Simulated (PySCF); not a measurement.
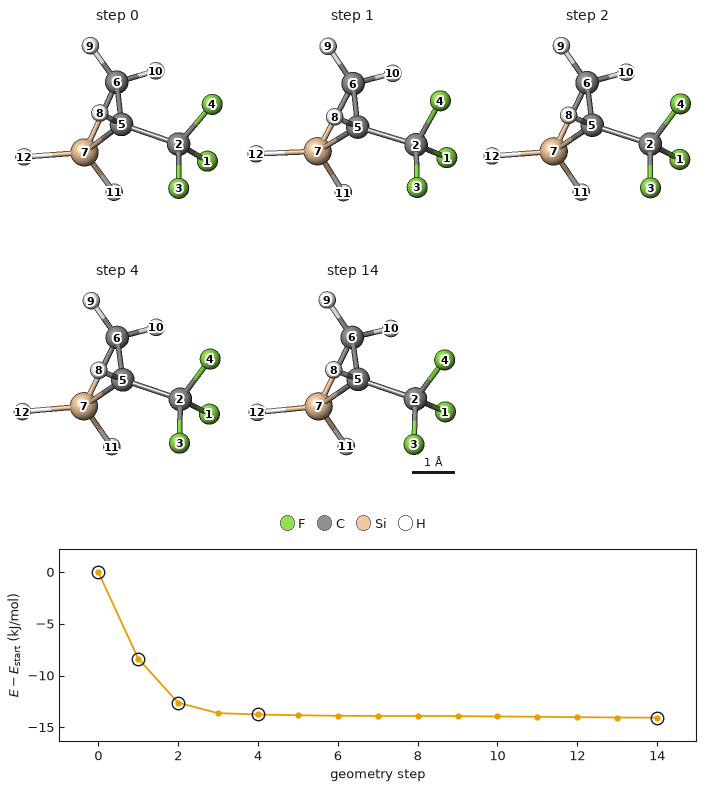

Frames of a relaxation of C$_{3}$H$_{5}$F$_{3}$Si, marked on the history of the run. Style: ball-and-stick. Shown from a free direction.

The start comes from GFN2-xTB. Its atoms were then displaced at random by about 0.01 Å.

Theory: PySCF 2.14.0, density-fitted response routines, PBE0-D3(BJ)/def2-SVP geometry optimisation, gas phase. 

### What happens along the run?

The energy falls by 14.1 kJ/mol in 14 geometry steps. The largest move after the best rigid fit is that of F1, 0.13 Å. By element the largest moves are F 0.13 Å, H 0.12 Å, C 0.06 Å, Si 0.05 Å. Near-neighbour distances that change, for instance: C2–F4 1.387 → 1.341 Å, Si7–H11 1.444 → 1.480 Å, C6–H10 1.069 → 1.096 Å, Si7–H12 1.457 → 1.482 Å. Bond angles that change, for instance: Si7–C5–H8 123.4° → 116.9°, Si7–C6–H10 120.4° → 116.7°, C2–C5–Si7 119.4° → 122.9°. From step 0 to 1: F4 moves most (0.19 Å), energy −8.37 kJ/mol. From step 1 to 2: F4 moves most (0.14 Å), energy −4.26 kJ/mol. From step 2 to 4: F3 moves most (0.03 Å), energy −1.13 kJ/mol. From step 4 to 14: F4 moves most (0.07 Å), energy −0.31 kJ/mol.

Run time: the PBE0-D3(BJ)/def2-SVP geometry optimisation behind this (12 atoms in its input) took 1.7 min (wall time) on one thread of Arm Neoverse V1, with a peak memory of 0.54 GiB. The host was shared with other jobs, which can slow a run.
